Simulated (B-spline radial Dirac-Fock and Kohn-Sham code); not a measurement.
The ion Lr²⁺ in the configuration [Rn] 5f14 7s1. The calculation used the impulse approximation on the Dirac–Fock momentum density (average of configuration) (a radial B-spline solver).

Before looking at the plot, say what to expect. Its caption: The total Compton profile J(pz).

J(0) = 10.7 a.u.⁻¹; the profile falls to half at pz ≈ 2.6 a.u. and is 5.94 at 2.1 a.u. and 3.81 at 3.8 a.u. Its area over all pz is the number of electrons, 101.

The result:

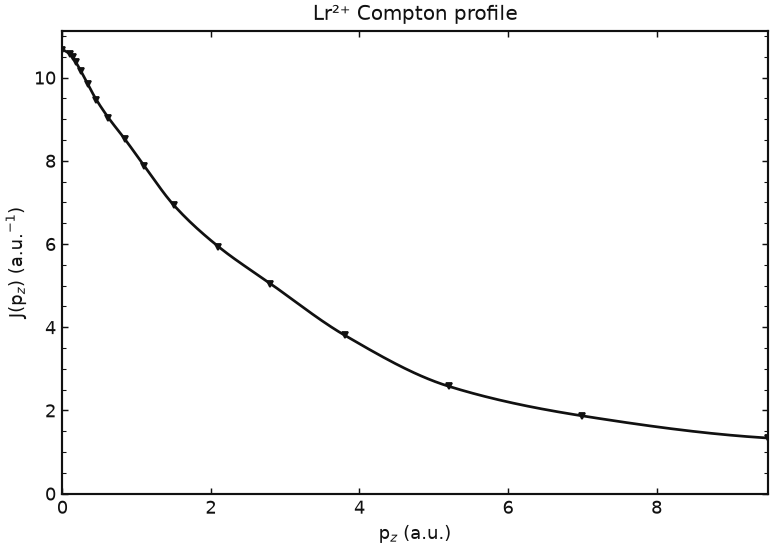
